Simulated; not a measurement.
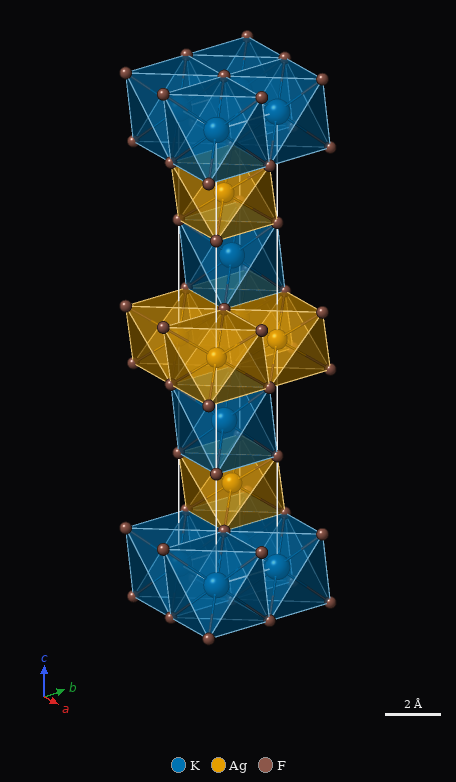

The input geometry (polyhedral view of the cell 3 times as large as that of the calculation, set on its symmetry axes, seen slightly off an axis; polyhedra are completed across the faces of the cell).

Single-point calculation of KAgF2

KAgF2 (R-3m, 4 atoms in the cell), computed with DFT, HSE06, plane waves, PAW, no spin polarisation (unnamed code).

The structure was built on a prototype by a generator; it need not be a known phase. The geometry comes from this level: r2SCAN.

### Input file
```yaml
crystal:
  lattice:
    - [1.8256097479, 1.0540162794, 5.7317521335]
    - [-1.8256097479, 1.0540162794, 5.7317521335]
    - [0.0, -2.1080325588, 5.7317521335]
  atoms:
    - { symbol: K, position: [1.0, 0.0, 0.0] }
    - { symbol: Ag, position: [0.5, 0.5, 0.5] }
    - { symbol: F, position: [0.2438231086, 0.2438231086, 0.2438231086] }
    - { symbol: F, position: [0.7561768914, 0.7561768914, 0.7561768914] }
kpoints:
  mp_grid: { grid: [4, 4, 4] }
  band_path:
    path:
      - [0.0, 0.0, 0.0]
      - [0.5, 0.5, 0.5]
      - [0.8107894579, 0.1892105421, 0.5]
      - [0.5, -0.1892105421, 0.1892105421]
      - [0.5, 0.0, 0.0]
      - [0.344605271, -0.344605271, 0.0]
      - [0.655394729, 0.0, 0.344605271]
      - [0.5, 0.0, 0.5]
      - [0.0, 0.0, 0.5]
    npoints: 1
hamiltonian:
  xc: hse06
scf:
  occupations: { method: fixed }
  n_extra_bands: 5
output:
  forces: true
  stress: true
  eigenvalues: true
```

Machine: 4 threads of Arm Neoverse V1, 24 GiB of memory available, shared host.

Command:
```bash
dft run input.yaml --threads 4 --pin off --max-ram 5529MiB --backend cpu --events-out ev --progress --plain --runs-dir out
```

### Output
```
Warning: output.stress: scf.convergence.dr2_threshold = 1e-7 eV (the SCF's general default) is looser than the 4e-10 eV advised for a printed stress (1e-10 eV for each atom of the cell: 4). What an SCF threshold leaves in a stress goes as its square root, and in the free energy as the threshold itself, and one threshold admits the most on a small cell: of the crystals measured, under no hybrid functional and no lock of the moments, on runs that ended without the residual-converged pass, on stresses that held no estimate of that error, the worst erred by over 100 MPa in a component at 1e-7 eV an atom and by under 5 at 1e-10. Set scf.convergence.dr2_threshold to 4e-10 eV or tighter. The threshold is an SCF's pass mark: one that does not reach it within its budget of iterations ends unconverged, or closes short of it on a stop that the run arms, and scf.convergence.dr2_threshold's page says what that costs each kind of run
Warning: output.stress: scf.exx.energy_threshold = 1e-6 eV is looser than the 4e-8 eV advised for a stress under a hybrid functional (1e-8 eV for each atom of the cell: 4). Every SCF of the exchange loop can meet its threshold on dr2 while the loop round them stops early: no threshold on dr2 bounds what that leaves in the stress. Set scf.exx.energy_threshold to 4e-8 eV or tighter. The threshold is the loop's pass mark: a loop that does not reach it within its budget of cycles ends unconverged, and scf.exx.energy_threshold's page has the law
basis.fft_grid_basis auto: the FFT boxes are laid along the combinations [[1, 0, -1], [0, 1, -1], [0, 0, 1]] of the cell's own vectors, 3.651, 3.651 and 6.107 Å long. The dense box has 25×25×45 points. Along the cell's own vectors, as sized, it would have 45×45×45, 3.24 times as many. Of the 12 symmetry operations that the crystal satisfies within crystal.symmetry.tolerance (time reversal apart; of a slab, those that keep its plane) the dense box along the cell's own vectors carries 12, and the one as laid loses 8 of those. basis.fft_grid_basis: typed keeps the cell's own vectors: state it where this run's energies or levels are differenced outside the engine with another run's, or held beside a run that keeps those vectors.
scf.n_extra_bands = 5 over 21 filled bands (N_el = 42.0): the run solves 26 bands
Engine: dft, aarch64-unknown-linux-gnu
Pseudopotentials: kind: paw
Pseudopotential: K, paw, valence charge 9, recommended cutoff 420 eV (normal), K.paw
Pseudopotential: Ag, paw, valence charge 19, recommended cutoff 420 eV (normal), Ag.paw
Pseudopotential: F, paw, valence charge 7, recommended cutoff 420 eV (normal), F.paw
Functional definition: HSE06
  parameter a = 0.25
  parameter omega = 0.11/bohr
  exchange = pbe_x - a*pbe_x_sr(omega) + a*exact_x_sr(omega)
  correlation = pbe_c
davidson cushion auto → on  (no smearing: the cushion is to keep the highest requested band from converging to the state above it; pin scf.eigensolver.cushion to override)
Crystal: 4 atoms, lattice volume = 66.175 Å³
Basis set: ecut = 420 eV, 1261 PW (Γ), FFT grids on a1−a3, a2−a3, a3, exchange–correlation on 50×50×90 points (8 copies of the dense FFT grid, shifted against one another)
Bands: 26, of which v1, the nominal top of the filled ones, is band 21 counted from 1 (20 counted from 0)
Symmetry: 12 space group operations
Space group: R-3m (ITA 166), of the structure as read, at distance tolerance 4.0e-5 Å
k-points: 13 of 64
Non-local potential: K, projectors of the file, l = 0: 3, l = 1: 2, l = 2: 2
Non-local potential: Ag, projectors of the file, l = 0: 3, l = 1: 2, l = 2: 2, l = 3: 1
Non-local potential: F, projectors of the file, l = 0: 2, l = 1: 2, l = 2: 1
PAW form: soft (Blöchl's): semilocal exchange-correlation on the pseudo side does not see the compensation charge
PAW frozen core: K, regenerated for the run's functional, and the local potential with it (the file was generated under x = pbe(κ = 0.804, μ = 0.2195149727645171), c = pbe(β = 0.06672455060314922))
PAW frozen core: Ag, regenerated for the run's functional, and the local potential with it (the file was generated under x = pbe(κ = 0.804, μ = 0.2195149727645171), c = pbe(β = 0.06672455060314922))
PAW frozen core: F, regenerated for the run's functional, and the local potential with it (the file was generated under x = pbe(κ = 0.804, μ = 0.2195149727645171), c = pbe(β = 0.06672455060314922))
PAW one-centre angular grid: K, 110 points (default); XC on 64 Gauss nodes
PAW one-centre angular grid: Ag, 590 points (default); XC on 96 Gauss nodes
PAW one-centre angular grid: F, 110 points (default); XC on 64 Gauss nodes
Initial density: superposition of atomic densities (neutral atoms: chi_scale 0, normalization atom), corrected by the library's trained network
Initial wavefunctions: pseudopotential atomic-orbital guess
Functional: x = pbe(κ = 0.804, μ = 0.2195149727645171), c = pbe(β = 0.06672455060314922), warm-up for x = pbe(κ = 0.804, μ = 0.2195149727645171) + 0.25 (exact − pbe) at short range (hse, ω = 0.20786987370883472 Å⁻¹), c = pbe(β = 0.06672455060314922); HSE06 as pw.x's `hse` composes it (authors' and Libxc's form: `xc: wpbeh`)
SCF iter   1: F=—  HF=-10746.714981 eV  |F-HF|=—  |Δ(HF+E_count)|=         —  Δρ=2.09e-3  dr2=1.89e-3  ethr=1.77e-3  ⟨swp⟩=9.5  Hψ=1558  notcnv=0
preconditioner: auto → none  [insulator: Δε(μ)=1.740 eV  Ē_g=13.788 eV  n_scr=22 (ndim 8)  ℏωp=25.8 eV  f_vac=0.091]
SCF iter   2: F=—  HF=-10746.715502 eV  |F-HF|=—  |Δ(HF+E_count)|=   5.21e-4  Δρ=1.30e-3  dr2=7.58e-4  ethr=4.50e-6  ⟨swp⟩=4.6  Hψ=1155  notcnv=0
iter 3 solved again at ethr=9.76e-8 eV; its pass at ethr=1.81e-6 eV (dr2=4.10e-5 eV) is discarded
SCF iter   3: F=-10746.715478 eV  HF=-10746.715384 eV  |F-HF|=9.43e-5  |Δ(HF+E_count)|=   1.18e-4  Δρ=4.53e-4  dr2=4.13e-5  ethr=9.76e-8  ⟨swp⟩=2.7  Hψ=1654  notcnv=0
SCF 1 stopped early in 3 iterations: F = -10746.715478 eV  dr2 = 4.13e-5
  greatest PAW one-centre occupation: 1.000 electrons in one spin orbital (limit 2), on the Ag atom at site 1 (counted from 0), in its partial waves of l = 1
Initial density: handed on by an earlier stage of this run
Initial wavefunctions: those handed on with the density
Functional: x = pbe(κ = 0.804, μ = 0.2195149727645171) + 0.25 (exact − pbe) at short range (hse, ω = 0.20786987370883472 Å⁻¹), c = pbe(β = 0.06672455060314922); HSE06 as pw.x's `hse` composes it (authors' and Libxc's form: `xc: wpbeh`)
Exchange kernel: α = 0.2500, screened, ω = 0.2079 Å⁻¹, Wigner–Seitz truncation, v(0) = 1026.4130 eV·Å³, q-mesh 4×4×4, nearest image of the exchange supercell L = 14.60 Å, pair-density grid 24×24×40, without the augmentation charges, whose exchange is taken in its separable form by FFT convolution over the k-point mesh (the finest that the files' search goes to), smooth part of the exact exchange by density-matrix convolution
Frozen-core exchange: fock
SCF iter   1: F=—  HF=-10750.641656 eV  |F-HF|=—  |Δ(HF+E_count)|=         —  Δρ=1.16e-2  dr2=1.03e-1  ethr=9.83e-7  ⟨swp⟩=7.6  Hψ=1735  notcnv=0
preconditioner: auto → none  [insulator: Δε(μ)=3.847 eV  Ē_g=16.360 eV  n_scr=22 (ndim 8)  ℏωp=25.8 eV  f_vac=0.092]
SCF iter   2: F=—  HF=-10750.615625 eV  |F-HF|=—  |Δ(HF+E_count)|=   2.60e-2  Δρ=7.58e-3  dr2=1.43e-2  ethr=9.83e-7  ⟨swp⟩=5.0  Hψ=1390  notcnv=0
SCF iter   3: F=—  HF=-10750.625943 eV  |F-HF|=—  |Δ(HF+E_count)|=   1.03e-2  Δρ=2.73e-3  dr2=3.65e-3  ethr=9.83e-7  ⟨swp⟩=4.6  Hψ=1232  notcnv=0
SCF iter   4: F=—  HF=-10750.624956 eV  |F-HF|=—  |Δ(HF+E_count)|=   9.87e-4  Δρ=1.14e-3  dr2=6.04e-4  ethr=9.83e-7  ⟨swp⟩=3.0  Hψ=987  notcnv=0
SCF iter   5: F=—  HF=-10750.625721 eV  |F-HF|=—  |Δ(HF+E_count)|=   7.65e-4  Δρ=8.35e-4  dr2=3.34e-4  ethr=9.83e-7  ⟨swp⟩=3.1  Hψ=955  notcnv=0  defer=1
SCF iter   6: F=-10750.625619 eV  HF=-10750.625622 eV  |F-HF|=3.51e-6  |Δ(HF+E_count)|=   9.84e-5  Δρ=8.89e-5  dr2=5.04e-6  ethr=7.49e-7  ⟨swp⟩=3.0  Hψ=875  notcnv=0
SCF 2 stopped early in 6 iterations: F = -10750.625619 eV  dr2 = 5.04e-6
  Residual-converged pass: ⟨swp⟩=4.0  Hψ=1069  notcnv=0  max |occ|·‖R‖ = 6.0e-6 eV (tolerance 6.7e-6 eV)  dr2=4.82e-6  dr2_onsite=2.90e-7  max |Δocc| = 0.0e0
  greatest PAW one-centre occupation: 1.002 electrons in one spin orbital (limit 2), on the Ag atom at site 1 (counted from 0), in its partial waves of l = 1
hybrid outer 1: dexx = +1.657e-2 eV, tail = 3.97e-5 eV
Exchange kernel: α = 0.2500, screened, ω = 0.2079 Å⁻¹, Wigner–Seitz truncation, v(0) = 1026.4130 eV·Å³, q-mesh 4×4×4, nearest image of the exchange supercell L = 14.60 Å, pair-density grid 24×24×40, without the augmentation charges, whose exchange is taken in its separable form by FFT convolution over the k-point mesh (the finest that the files' search goes to), smooth part of the exact exchange by density-matrix convolution
Frozen-core exchange: fock
SCF iter   1: F=—  HF=-10750.625740 eV  |F-HF|=—  |Δ(HF+E_count)|=         —  Δρ=6.87e-5  dr2=1.54e-6  ethr=4.73e-7  ⟨swp⟩=3.2  Hψ=873  notcnv=0
preconditioner: auto → none  [insulator: Δε(μ)=3.742 eV  Ē_g=16.236 eV  n_scr=22 (ndim 8)  ℏωp=25.8 eV  f_vac=0.112]
SCF iter   2: F=—  HF=-10750.625740 eV  |F-HF|=—  |Δ(HF+E_count)|=   2.44e-7  Δρ=2.24e-5  dr2=1.92e-7  ethr=3.27e-9  ⟨swp⟩=3.6  Hψ=984  notcnv=0
SCF iter   3: F=—  HF=-10750.625741 eV  |F-HF|=—  |Δ(HF+E_count)|=   7.01e-7  Δρ=1.78e-5  dr2=1.43e-7  ethr=3.11e-10  ⟨swp⟩=4.5  Hψ=1070  notcnv=0  defer=1
SCF iter   4: F=-10750.625741 eV  HF=-10750.625741 eV  |F-HF|=6.08e-10  |Δ(HF+E_count)|=   4.63e-8  Δρ=1.84e-6  dr2=1.14e-9  ethr=3.11e-10  ⟨swp⟩=3.0  Hψ=953  notcnv=0
SCF 3 converged in 4 iterations: F = -10750.625741 eV  dr2 = 1.14e-9
  Residual-converged pass: ⟨swp⟩=3.0  Hψ=912  notcnv=0  max |occ|·‖R‖ = 5.6e-7 eV (tolerance 6.3e-7 eV)  dr2=1.16e-9  dr2_onsite=2.05e-10  max |Δocc| = 0.0e0
```

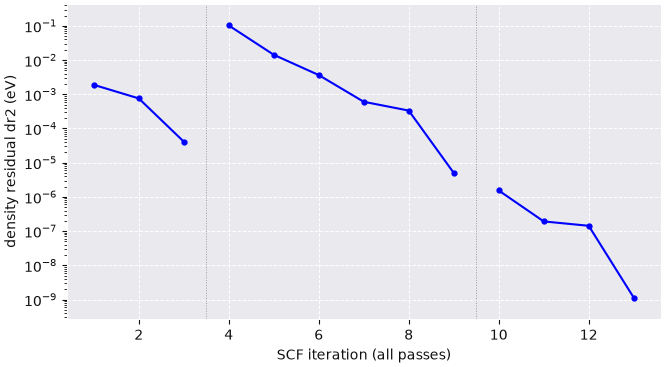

Convergence of the self-consistent field: density residual dr2 against the SCF iteration. The run starts with a semilocal functional; after that each stretch between dotted lines is one SCF of the hybrid functional between two exact rebuilds of the exchange operator by the outer loop. Early passes are stopped at a loose threshold. The passes take 3, 6 and 4 iterations.

```
hybrid outer 2: dexx = +6.041e-7 eV, tail = 2.35e-8 eV, Δε = 4.50e-3 eV (about 1.18e-4 eV left of the loop's levels), ΔF = 4.89e-3 eV/Å (tail 6.03e-4)
the search or the solves at the SCF's close seem to have found levels that the self-consistency loop had missed (the run counts 1). By its estimate they hold under 1e-12 electrons; where the run keeps them, the occupations were computed again with them
NSCF: frozen V_eff on 9 k-points
hybrid SCF converged: 2 outer / 10 inner (+3 warm-up), last move |dexx| = 6.04e-7 eV, tail = 2.35e-8 eV
Stability not checked: this state was not tested for a lower state beside it, because the functional holds exact exchange (a hybrid, or Hartree-Fock), whose exchange loop this test does not read (fock_operator; see scf.lower_state_search)
Free energy (F): -10750.625741 eV
Frozen-core exchange: fock
Harris-Foulkes:  -10750.625741 eV  (|F-HF|=6.08e-10)
Internal energy: -10750.625741 eV  (E = F + TS)
E sigma→0 (E₀):  -10750.625741 eV
Fermi energy:    4.633067 eV
--- Per-component energies (eV) ---
  E_band       = -584.943834
  E_kinetic    = 1203.232352
  E_local      = -4775.991909  (includes V_loc(G=0)·N_el)
  E_nonlocal   = 243.403127
  E_hartree    = 2017.920323
  E_xc         = -382.564649
  E_vxc        = -477.891148  (∫ρ·V_xc dr)
  E_exx        = -157.840137  (= α·E_x^exact, valence–valence)
  E_paw        = -5033.442317  (= ΣΔE_a)
  E_vpaw       = -497.862090  (= ΣTr[D̂ρ^β])
  E_aug_tail   = 0.004337  (compensation charges beyond the density's cutoff)
  E_ewald      = -3864.566498
  E_core_change = -0.780369  (= ΣΔE_core)
  E_smearing   = -0.000000  (= −TS)
  E_closure    = -0.000000  (closes the sum)
  Σ components = -10750.625741   (vs F -10750.625741, Δ=-1.82e-12)
--- Forces (eV/Å), atoms counted from 1 ---
  atom   1  K      0.00000000     0.00000000     0.00000000
  atom   2  Ag     0.00000000     0.00000000    -0.00000000
  atom   3  F      0.00000000     0.00000000     0.07848081
  atom   4  F      0.00000000    -0.00000000    -0.07848081
  max |Σ_I F_I| component: 1.16e-18 eV/Å
--- Stress (GPa, compression-positive) ---
        2.035477       0.000000       0.000000
        0.000000       2.035477      -0.000000
       -0.000000       0.000000       2.104976
  P = ⅓ Tr σ = 2.0586 GPa (20.586 kbar)
--- Band table (eV; the first three rows and the last of 13) ---
  k-point 0: bands = ["-87.6899", "-49.9979", "-49.9339", "-49.9339", "-24.9960", "-18.2572", "-18.2287", "-7.0225", "-6.9015", "-6.9015", "0.5693", "0.9515", "0.9515", "2.0528", "2.0528", "2.1593", "3.4417", "3.4417", "3.6447", "4.5468", "4.5468", "8.3745", "13.5003", "13.9579", "16.4627", "16.4627"]
  k-point 1: bands = ["-87.6898", "-49.9976", "-49.9378", "-49.9351", "-24.9484", "-18.2510", "-18.2177", "-7.1617", "-7.0594", "-6.9797", "0.8842", "1.0463", "1.0932", "1.4449", "1.7808", "1.9302", "3.4371", "3.6592", "3.7190", "4.4245", "4.5712", "9.8603", "13.4071", "14.8632", "16.3933", "16.9306"]
  k-point 2: bands = ["-87.6896", "-49.9973", "-49.9417", "-49.9362", "-24.9002", "-18.2463", "-18.2060", "-7.4002", "-7.1054", "-7.0561", "0.9402", "1.1491", "1.2092", "1.3681", "1.5995", "1.6124", "3.3419", "3.7609", "3.7736", "4.3855", "4.6331", "12.4632", "12.8958", "13.3984", "16.3717", "17.5703"]
  k-point 12: bands = ["-87.6899", "-49.9979", "-49.9339", "-49.9339", "-24.9951", "-18.3320", "-18.1558", "-7.0187", "-6.9028", "-6.9028", "0.8555", "1.0740", "1.0740", "1.7262", "1.8650", "1.8650", "3.4512", "3.4512", "3.6200", "4.6234", "4.6234", "9.4445", "11.4450", "14.3670", "16.3122", "16.3122"]
```

### File bands.tsv
```
# k_distance	band_0	band_1	band_2	band_3	band_4	band_5	band_6	band_7	band_8	band_9	band_10	band_11	band_12	band_13	band_14	band_15	band_16	band_17	band_18	band_19	band_20	band_21	band_22	band_23	band_24	band_25
# fermi_ev = 4.633067
# lock_threshold_ev = 1e-6
# [0, 0, 0] at k_distance = 0.000000
# [0.5, 0.5, 0.5] at k_distance = 0.548103
# [0.8107894579, 0.1892105421, 0.5] at k_distance = 1.617745
# [0.5, -0.1892105421, 0.1892105421] at k_distance = 2.007076
# [0.5, 0, 0] at k_distance = 2.658281
# [0.344605271, -0.344605271, 0] at k_distance = 3.279708
# [0.655394729, 0, 0.344605271] at k_distance = 3.651237
# [0.5, 0, 0.5] at k_distance = 4.186058
# [0, 0, 0.5] at k_distance = 5.196247
# levels_relative_to = fermi_ev
# free_energy_ev = -10750.625741
# largest_residual_norms_ev = 1.940e-4 1.163e-4 1.337e-4 1.342e-4 1.459e-4 3.093e-4 3.168e-4 4.744e-4 5.336e-4 6.367e-4 1.260e-3 1.743e-3 2.148e-3 1.771e-3 1.774e-3 2.386e-3 2.807e-3 2.807e-3 2.098e-3 1.141e-3 1.328e-3 1.082e-3 1.224e-3 1.511e-3 2.015e-3 1.123e-3
0.000000	-92.322992	-54.630952	-54.566923	-54.566923	-29.629039	-22.890270	-22.861735	-11.655573	-11.534555	-11.534555	-4.063741	-3.681583	-3.681583	-2.580305	-2.580305	-2.473747	-1.191402	-1.191402	-0.988328	-0.086303	-0.086303	3.741468	8.867197	9.324808	11.829624	11.829624
0.548103	-92.322995	-54.630988	-54.566948	-54.566948	-29.628153	-22.965036	-22.788888	-11.651757	-11.535882	-11.535882	-3.777582	-3.559066	-3.559066	-2.906897	-2.768093	-2.768093	-1.181885	-1.181885	-1.013044	-0.009682	-0.009682	4.811403	6.811916	9.733900	11.679155	11.679155
1.617745	-92.322646	-54.630264	-54.573081	-54.572134	-29.522045	-22.858342	-22.855892	-11.922895	-11.873508	-11.752305	-3.631080	-3.527224	-3.386146	-3.231907	-3.220695	-3.045040	-1.113797	-0.903251	-0.878870	-0.205111	-0.145502	8.094995	9.604590	10.129596	10.307599	11.510442
2.007076	-92.322646	-54.630264	-54.573081	-54.572134	-29.522045	-22.858342	-22.855892	-11.922895	-11.873508	-11.752305	-3.631080	-3.527224	-3.386146	-3.231907	-3.220695	-3.045040	-1.113797	-0.903251	-0.878870	-0.205111	-0.145502	8.094995	9.604590	10.129596	10.307599	11.510442
2.658281	-92.322682	-54.630332	-54.574720	-54.569297	-29.533255	-22.879334	-22.839064	-12.033276	-11.738473	-11.689190	-3.692872	-3.483972	-3.423905	-3.265009	-3.033596	-3.020640	-1.291175	-0.872202	-0.859425	-0.247578	0.000000	7.830147	8.262764	8.765288	11.738647	12.937227
3.279708	-92.322645	-54.630265	-54.572889	-54.572391	-29.521443	-22.859209	-22.854769	-11.913040	-11.885910	-11.754772	-3.656162	-3.527237	-3.374565	-3.242152	-3.212450	-3.024800	-1.109615	-0.894733	-0.884216	-0.209534	-0.156068	8.136032	9.573574	10.065532	10.422808	11.461073
3.651237	-92.322645	-54.630265	-54.572889	-54.572391	-29.521443	-22.859209	-22.854769	-11.913040	-11.885910	-11.754772	-3.656162	-3.527237	-3.374565	-3.242152	-3.212450	-3.024800	-1.109615	-0.894733	-0.884216	-0.209534	-0.156068	8.136032	9.573574	10.065532	10.422808	11.461073
4.186058	-92.322682	-54.630337	-54.574722	-54.569288	-29.533228	-22.881490	-22.837327	-12.035255	-11.722661	-11.687891	-4.078745	-3.580925	-3.400804	-3.213708	-2.828296	-2.707967	-1.350776	-0.873918	-0.859836	-0.312587	-0.039995	7.583269	8.896560	9.706154	10.772774	11.941072
5.196247	-92.322682	-54.630332	-54.574720	-54.569297	-29.533255	-22.879334	-22.839064	-12.033276	-11.738473	-11.689190	-3.692872	-3.483972	-3.423905	-3.265009	-3.033596	-3.020640	-1.291175	-0.872202	-0.859425	-0.247578	0.000000	7.830147	8.262764	8.765288	11.738647	12.937227
```

### Results in brief

```json
{"quantity": "outcome", "value": "converged"}
{"quantity": "space group (tolerance 0.01 Å)", "value": "R-3m (166)"}
{"quantity": "electrons treated", "value": "42"}
{"quantity": "free energy", "value": "−10750.6257 eV"}
{"quantity": "Fermi energy", "value": "4.633 eV"}
{"quantity": "gap on the k-point mesh", "value": "3.74 eV"}
{"quantity": "pressure", "value": "2.06 GPa"}
{"quantity": "largest force (length of the vector)", "value": "0.078 eV/Å"}
{"quantity": "wall time", "value": "31 s (CPU time 1.9 min)"}
{"quantity": "peak memory", "value": "1.1 GiB"}
```

### Notes

Warnings of the run: the exchange loop's threshold is looser than advised for the stress; the SCF threshold is looser than advised for the printed stress.
